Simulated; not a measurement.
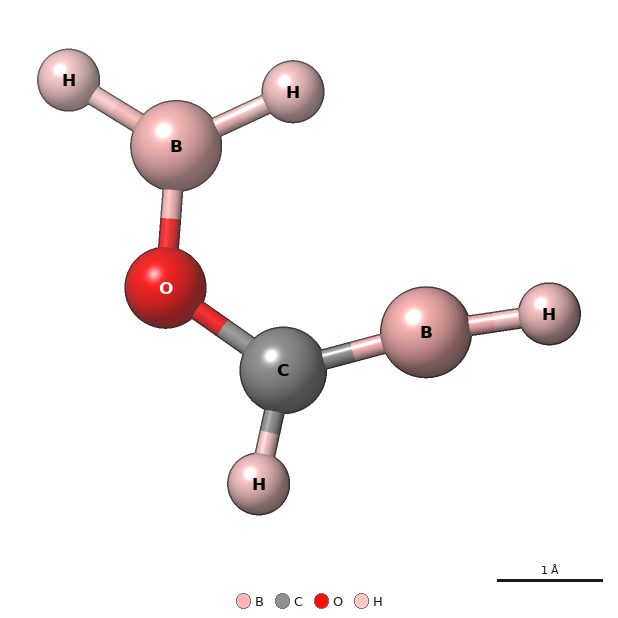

Distant atoms are faded towards the background colour. Computed geometry: PBE-D4/def2-SVP optimisation. No frequency run is at hand to confirm it as a minimum. Masses are those of the most abundant isotopes; constants are for the rigid equilibrium geometry.

> Classify the rotor and give the rotational constants (MHz).

An asymmetric top (Cs): A = 21879, B = 6480, C = 5000 MHz. Ray's parameter κ is −0.82, nearer the prolate limit.

The run behind this (8 atoms in its input) took 7 s (wall time) on 2 threads of Intel Xeon Platinum 8375C. The host was shared, so the time is rough. The program was a development build.
